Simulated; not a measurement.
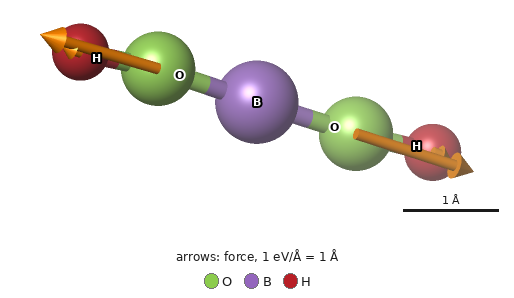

Starting geometry of BH2O2 (charge +1) with the computed forces as orange arrows. A ball-and-stick model, seen at a tilt.

The run was meant to prepare an end point of a later path (hydrogen shift) calculation, from a guessed geometry; whether the relaxed structure still is that end point isn't judged here.

Level of theory: UKS PBE0/6-31G. (collinear spin; force threshold 0.02 eV/Å; at most 50 steps)

> What follows when this structure is relaxed?

It isn't relaxed: the largest force vector, on O atoms, is 1.47 eV/Å. The final displacements follow the starting forces only in part (cosine between the two patterns 0.46). The largest move after the best rigid fit is that of an O atom, 0.044 Å. Largest moves by element: O 0.044 Å, H 0.035 Å, B 0.005 Å. Near-neighbour distances that change, for instance: B–O 1.224 → 1.243 Å, H–O 0.956 → 0.961 Å. Bond angles that change, for instance: B–O–H 173.5° → 179.2°, B–O–H 175.2° → 179.4°. After 3 geometry steps the energy has fallen by 0.83 kcal/mol. The largest force component goes from 1.1 to 0.0028 eV/Å.

Cost: the PBE0/6-31G relaxation behind this (5 atoms in its input) took 7.8 s on one thread of Intel Xeon at 2.7 GHz, with a peak memory of 0.12 GiB. The command was `dft run input.yaml --threads 1 --pin off --max-ram 2048MiB --backend cpu --events-out ev --progress --plain --runs-dir out`. The host was shared with other jobs. The program was a development build.
